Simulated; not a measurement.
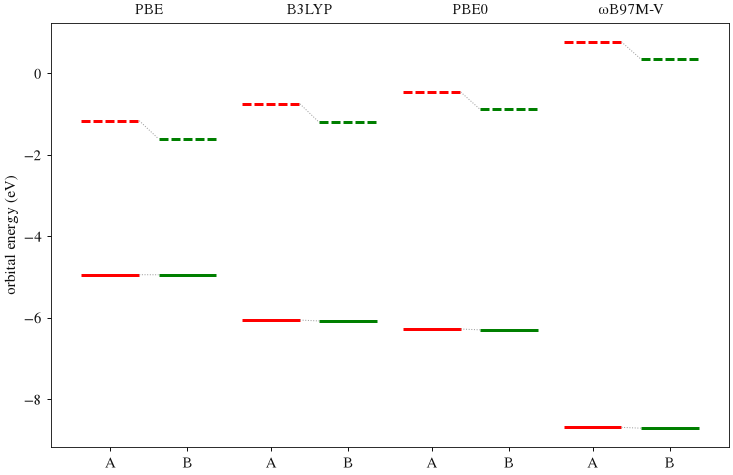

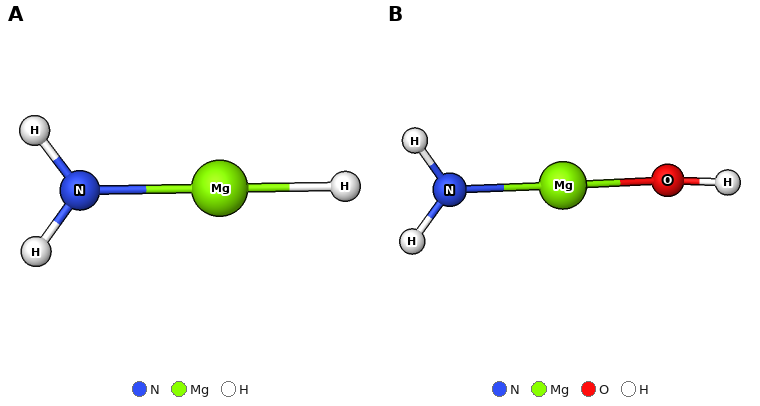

One change: A, MgNH₃ (SMILES [NH2][MgH]), becomes B, MgNH₃O (SMILES [NH2][Mg][OH]). H on Mg is replaced by OH. HOMO (solid) and LUMO (dashed) computed in def2-TZVPP at PBE0-D4/def2-TZVP geometries, both minima by their frequencies, gas phase. Empty levels above zero depend strongly on the basis.

### What does the change do to HOMO and LUMO?

PBE: the HOMO hardly moves, the LUMO falls by 0.44 eV, and the separation goes from 3.78 to 3.34 eV. B3LYP: the HOMO falls by 0.02 eV, the LUMO falls by 0.45 eV, and the separation goes from 5.31 to 4.87 eV. PBE0: the HOMO falls by 0.02 eV, the LUMO falls by 0.42 eV, and the separation goes from 5.82 to 5.41 eV. ωB97M-V: the HOMO falls by 0.02 eV, the LUMO falls by 0.42 eV, and the separation goes from 9.46 to 9.06 eV.

### Do the functionals agree on the effect?

They agree on the direction for both levels; the HOMO shift lies between −0.02 and 0.00 eV and the LUMO shift between −0.45 and −0.42 eV, while the separations themselves differ by up to 5.7 eV between functionals.
